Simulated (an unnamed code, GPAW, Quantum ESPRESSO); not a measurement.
## Photoemission of NH bridging a bond of graphene in every 8 sites

Wanted: the XPS lines and the band structure of NH bridging a bond of graphene in every 8 sites.

Program: unnamed code, Quantum ESPRESSO 7.5 and GPAW 26.7.0. Level of theory: DFT, PBEsol, plane-wave PAW, default files, scalar-relativistic, in the first sound run; inputs show where later runs differ. Results are calculated unless marked as measured.

## (1) The starting structure

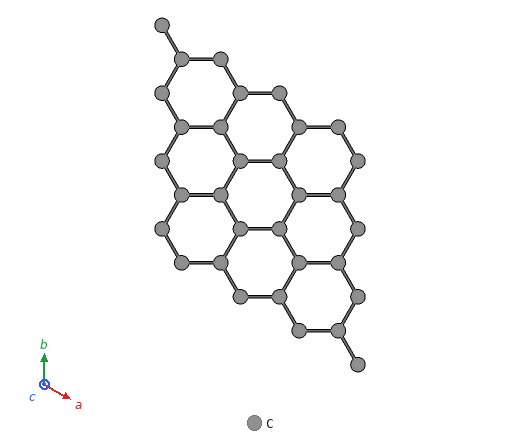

The starting structure, seen from above (carbon grey). 4×4×1 cells are drawn.

The cell holds 2 atoms: 2 C. Cell: a = 2.467 Å, b = 2.467 Å, c = 16.000 Å, α = 90.0°, β = 90.0°, γ = 120.0°. It derives from C. Vacuum lies along c.

## (2) The plain sheet

The plain sheet, as typed and not relaxed, is the reference.

input.yaml reads:

```yaml
crystal:
  lattice:
    - [2.467, 0.0, 0.0]
    - [-1.2335, 2.1364846711, 0.0]
    - [0.0, 0.0, 16.0]
  atoms:
    - { symbol: C, position: [0.3333333333, 0.6666666667, 0.5] }
    - { symbol: C, position: [0.6666666667, 0.3333333333, 0.5] }
kpoints:
  mp_grid: { grid: [30, 30, 1] }
  band_path:
    path:
      - [0.3333333333333, 0.3333333333333, 0.0]
      - [0.0, 0.0, 0.0]
      - [0.5, 0.0, 0.0]
      - [0.3333333333333, 0.3333333333333, 0.0]
    npoints: 20
scf:
  occupations: { method: fermi_dirac, width: 0.03 }
  n_extra_bands: 8
hamiltonian:
  xc: pbesol
  pseudopotentials: { kind: paw }
output:
  forces: true
  write_potential: true
  volumetric_format: []
  efg: { contact_densities: true }
  dos:
    projected: true
    de: 0.05
    e_range: [-30, 12]
    method: { smearing: { sigma: 0.1, scheme: gaussian } }
  fatbands: true
```

On the command line:

```bash
> dft run input.yaml --threads 8 --pin off --max-ram 22528MiB --backend cpu --events-out ev --progress --plain --runs-dir out
```

Numbers of over 12 decimals in the logs are rounded to 6 here.

The program printed:

```text
scf.n_extra_bands = 8 over 4 filled bands (N_el = 8.0): the run solves 12 bands
Engine: dft, x86_64-unknown-linux-gnu
Pseudopotentials: kind: paw
Pseudopotential: C, paw, valence charge 4, recommended cutoff 420 eV (normal), C.paw
Functional definition: PBEsol
  exchange = pbesol_x
  correlation = pbesol_c
Crystal: 2 atoms, lattice volume = 84.331 Å³
Basis set: ecut = 420 eV, 1583 PW (Γ), exchange–correlation on 36×36×216 points (8 copies of the dense FFT grid, shifted against one another)
Bands: 12, of which v1, the nominal top of the filled ones, is band 4 counted from 1 (3 counted from 0)
Symmetry: 24 space group operations
Space group: P6/mmm (ITA 191), of the structure as read, at distance tolerance 4.4e-5 Å
k-points: 91 of 900
Non-local potential: C, projectors of the file, l = 0: 2, l = 1: 2, l = 2: 1
PAW form: soft (Blöchl's): semilocal exchange-correlation on the pseudo side does not see the compensation charge
PAW frozen core: C, regenerated for the run's functional, and the local potential with it (the file was generated under x = pbe(κ = 0.804, μ = 0.219515), c = pbe(β = 0.066725))
PAW one-centre angular grid: C, 110 points (default); XC on 64 Gauss nodes
Initial density: superposition of atomic densities (neutral atoms: chi_scale 0, normalization atom), corrected by the library's trained network
Initial wavefunctions: pseudopotential atomic-orbital guess
Functional: x = pbesol(κ = 0.804, μ = 0.123457), c = pbesol(β = 0.046)
SCF iter   1: F=—  HF=-493.371363 eV  |F-HF|=—  |Δ(HF+E_count)|=         —  Δρ=2.01e-3  dr2=1.76e-3  ethr=1.77e-3  ⟨swp⟩=6.1  Hψ=6962  notcnv=0  defer=11
preconditioner: auto → LDOS  [metal: Δε(μ)=0.000 eV  Ē_g=18.218 eV  σ=0.030 eV  W_gap=0.00  n_scr=8 (ndim 8)  ℏωp=11.4 eV  f_vac=0.742  D(μ)=0.07/eV (n_scr^D=2)  β→1.0]
SCF iter   2: F=—  HF=-493.372786 eV  |F-HF|=—  |Δ(HF+E_count)|=   1.42e-3  Δρ=2.47e-4  dr2=3.57e-5  ethr=2.19e-5  ⟨swp⟩=3.3  Hψ=3209  notcnv=0  defer=165
SCF iter   3: F=—  HF=-493.372795 eV  |F-HF|=—  |Δ(HF+E_count)|=   9.69e-6  Δρ=2.71e-5  dr2=2.91e-7  ethr=4.46e-7  ⟨swp⟩=2.7  Hψ=1768  notcnv=0  defer=165
iter 4 did not close the SCF: its close was put off for the readings that it lacked (scf_convergence_deferred on its scf_iter line)
SCF iter   4: F=-493.372796 eV  HF=-493.372796 eV  |F-HF|=4.94e-9  |Δ(HF+E_count)|=   9.58e-7  Δρ=6.46e-6  dr2=3.98e-8  ethr=3.63e-9  ⟨swp⟩=2.0  Hψ=1836  notcnv=0  defer=165
iter 5 did not close the SCF: its close was put off for the readings that it lacked (scf_convergence_deferred on its scf_iter line)
SCF iter   5: F=-493.372796 eV  HF=-493.372796 eV  |F-HF|=1.30e-8  |Δ(HF+E_count)|=   2.30e-9  Δρ=6.45e-7  dr2=1.61e-10  ethr=4.97e-10  ⟨swp⟩=2.3  Hψ=1676  notcnv=0  defer=165
SCF iter   6: F=-493.372796 eV  HF=-493.372796 eV  |F-HF|=1.55e-11  |Δ(HF+E_count)|=   1.30e-8  Δρ=1.01e-7  dr2=3.04e-12  ethr=2.02e-12  ⟨swp⟩=11.4  Hψ=7502  notcnv=0
SCF 1 converged in 6 iterations: F = -493.372796 eV  dr2 = 3.04e-12
  greatest PAW one-centre occupation: 0.670 electrons in one spin orbital (limit 2), on the C atom at site 1 (counted from 0), in its partial waves of l = 0
NSCF: frozen V_eff on 61 k-points
WARN: The output density's exchange-correlation potential varies sharply where the density is thin. Do not read a vacuum level from v_tot or v_xc, or from such a field of the output density. On a cell that repeats whose density bears no net charge and no dipole along the vacuum's axis use v_es (v_loc + v_h of the components); under efield.dipole_correction with no amplitude use v_es + v_field, which holds any externa [...]
SCF converged after 6 iterations
Free energy (F): -493.372796 eV
Harris-Foulkes:  -493.372796 eV  (|F-HF|=1.55e-11)
Internal energy: -493.372611 eV  (E = F + TS)
E sigma→0 (E₀):  -493.372704 eV
Entropy (-TS):   -0.000185 eV (-0.092 meV/atom)
Fermi energy:    -1.970598 eV
--- Per-component energies (eV) ---
  E_band       = -88.754811
  E_kinetic    = 181.054130
  E_local      = -2548.469142  (includes V_loc(G=0)·N_el)
  E_nonlocal   = 54.684162
  E_hartree    = 1177.913570
  E_xc         = -94.979349
  E_vxc        = -118.015112  (∫ρ·V_xc dr)
  E_paw        = -190.906477  (= ΣΔE_a)
  E_vpaw       = -13.835979  (= ΣTr[D̂ρ^β])
  E_aug_tail   = 0.000016  (compensation charges beyond the density's cutoff)
  E_ewald      = 927.288279
  E_core_change = 0.042201  (= ΣΔE_core)
  E_smearing   = -0.000185  (= −TS)
  E_closure    = 0.000000  (closes the sum)
  Σ components = -493.372796   (vs F -493.372796, Δ=0.00e0)
--- Forces (eV/Å), atoms counted from 1 ---
  atom   1  C      0.00000000    -0.00000000     0.00000000
  atom   2  C      0.00000000     0.00000000     0.00000000
  max |Σ_I F_I| component: 3.70e-17 eV/Å
--- PAW observables at the nuclei: V_zz in 10²¹ V/m², potentials from the cell's mean, atoms counted from 1 ---
  atom   1  C  V_zz =    +2.359576   η = 0.0000   by run symmetry: allowed
            electrostatic potential = -403.492800 V   contact ρ = 859.888922 e/Å³
  atom   2  C  V_zz =    +2.359576   η = 0.0000   by run symmetry: allowed
            electrostatic potential = -403.492800 V   contact ρ = 859.888922 e/Å³
--- Band table (eV; the first three rows and the last of 91) ---
  k-point 0: bands = [-21.4440, -9.6123, -4.9791, -4.9791, 1.4281, 2.2993, 2.7188, 4.3450, ... 4 higher]
  k-point 1: bands = [-21.4178, -9.5808, -5.0880, -5.0373, 1.4636, 2.3353, 2.7551, 4.3807, ... 4 higher]
  k-point 2: bands = [-21.3391, -9.4865, -5.4038, -5.2033, 1.5703, 2.4433, 2.8640, 4.4881, ... 4 higher]
  k-point 90: bands = [-14.5057, -14.5057, -12.5707, -1.9706, -1.9706, 8.5329, 10.9483, 10.9483, ... 4 higher]
```

Elapsed: 5.3 s, on 8 threads of Intel Xeon Platinum 8259CL at 2.50GHz (Skylake/Cascade Lake), shared host; peak memory 0.51 GiB; 11 s of CPU time.

Numbers from this step:

```
free energy                                    : -493.3728 eV
energy at zero smearing                        : -493.3727 eV
Fermi energy                                   : -1.971 eV
symmetry operations                            : 24
zero of energy                                 : Fermi level
share of occupied states in no projected shell : 0.006 of the occupied states in the window
DOS at the Fermi level                         : 0.0423 states/eV/cell
work function, upper face                      : 4.336 eV
work function, lower face                      : 4.336 eV
```

The electronic bands at the labelled points (eV, zero at the Fermi level; # counts the bands kept):

| point | #1 | #2 | #3 | #4 | #5 | #6 |
| --- | --- | --- | --- | --- | --- | --- |
| K | -12.54 | -10.60 | 0.00 | 0.00 | 10.50 | 12.92 |
| Γ | -7.64 | -3.01 | -3.01 | 3.40 | 4.27 | 4.69 |
| M | -13.24 | -6.41 | -2.36 | 1.66 | 7.33 | 11.23 |
| K | -12.54 | -10.60 | 0.00 | 0.00 | 10.50 | 12.92 |

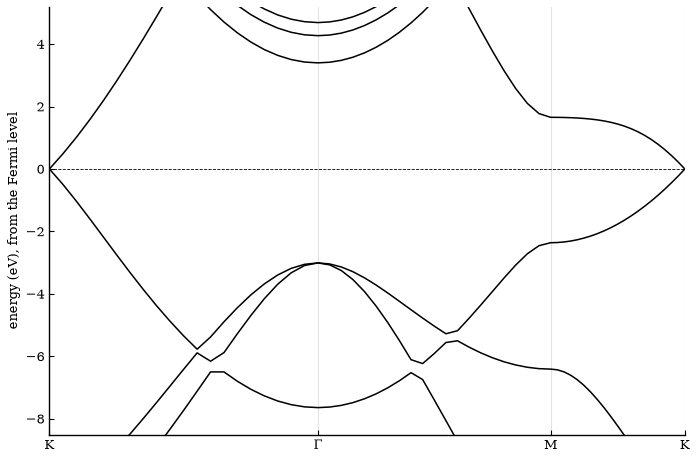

Electronic bands along the path.

Simulated valence spectra by photon energy, shown to 13 eV, since a deeper line would dwarf them at some energies; the 100 % can be that line's tail at the edge; this run's widths, added to any smearing of the DOS itself: Gaussian 0.6 eV, Lorentzian 0.1 eV plus 0.03 an eV of depth. Table of intensity by binding energy, zero at the Fermi level; values in % of the maximum within 13 eV:

| binding energy (eV) | 21.2 eV | 40.8 eV | 1486.7 eV | 2150 eV | 9251.7 eV |
| --- | --- | --- | --- | --- | --- |
| 0 | 2.79 | 2.85 | 0.948 | 0.855 | 0.727 |
| 2 | 40.4 | 39.6 | 4.92 | 3.51 | 1.57 |
| 4 | 65.6 | 64.6 | 12.4 | 10.1 | 7.06 |
| 6 | 92.4 | 92.2 | 32.0 | 29.0 | 24.9 |
| 8 | 50.4 | 53.1 | 51.3 | 50.1 | 48.4 |
| 10 | 33.5 | 38.9 | 65.3 | 64.8 | 64.1 |
| 12 | - | 37.7 | 98.4 | 98.4 | 98.4 |

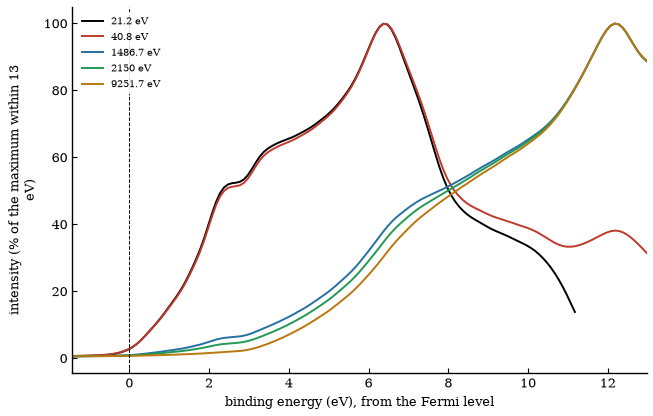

Intensity, plotted against binding energy.

From the Fermi level. The planar mean, electrostatic potential by z:

| z (Å) | planar mean, electrostatic potential (eV) |
| --- | --- |
| 0 | 4.34 |
| 2 | 4.34 |
| 4 | 4.34 |
| 6 | 4.26 |
| 8 | -28.3 |
| 10 | 4.26 |
| 12 | 4.34 |
| 14 | 4.34 |

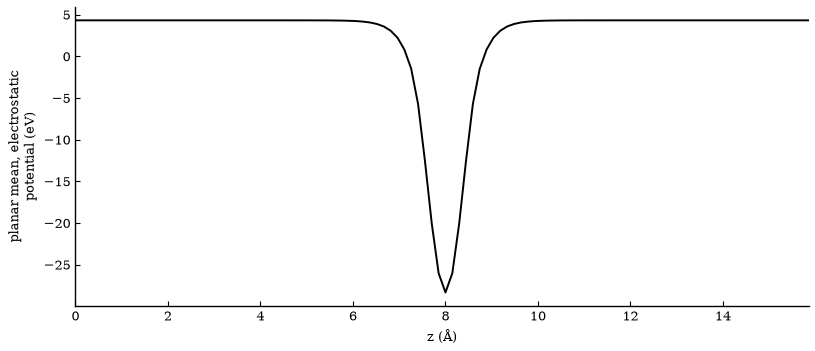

Planar mean, electrostatic potential, plotted against z.

The spectra weight each projected shell by its atomic cross section (Dirac–Hartree–Slater) and angular factor, for linear light with the analyser at 0° from the polarisation. Broadening, on top of any smearing of the DOS itself: a Gaussian of 0.6 eV and a Lorentzian of 0.1 eV plus 0.03 times the binding energy (full widths), Fermi edge at 20 K. Each atom is damped by exp[−depth/(λ cos θ)], θ = 45° from the normal, λ from the universal curve. Curves are cut 10 eV under the photon energy, above any shell that the free atom's threshold puts out of reach, or at the lower edge of the window: 11.2 eV at 21.2 eV, 21.2 eV at 40.8 eV, 21.2 eV at 1486.7 eV, 21.2 eV at 2150 eV and 21.2 eV at 9251.7 eV. Dipole terms alone, which is rough above 3 keV; no background, satellites or final-state effects.

Share of each shell in the spectrum's area (%), by photon energy:

| shell | 21.2 eV | 40.8 eV | 1486.7 eV | 2150 eV | 9251.7 eV |
| --- | --- | --- | --- | --- | --- |
| C 2s | 1.9 | 19.1 | 95.5 | 97.1 | 99.4 |
| C 2p | 98.1 | 80.9 | 4.5 | 2.9 | 0.6 |

Cross sections used, in Mb an electron:

| shell | 21.2 eV | 40.8 eV | 1486.7 eV | 2150 eV | 9251.7 eV |
| --- | --- | --- | --- | --- | --- |
| C 2s | 0.58 | 0.56 | 3.1e-4 | 1.1e-4 | 1.3e-6 |
| C 2p | 2.7 | 0.84 | 9.8e-6 | 2.3e-6 | 6.5e-9 |

The DOS is smeared over a finite mesh, so a small value at the Fermi level depends on both. At the Fermi level the DOS is 0.04 states/eV a cell, a small value.

(Continued in part 2 of 8.)

[Logs are printed without paths, hosts, clocks, repeated set-up lines and the standing remarks that a program may print on its own settings, such as how far it seeks lower states.]

[Hosts, paths, dates, database ids (printed as entryN), source tags and the programs' standing remarks are cut or masked in the printed files.]

[Maps of the electrostatic potential energy from the unnamed code leave out the sawtooth potential of an applied field or a dipole correction, so their vacuum need not be flat; work functions include it.]
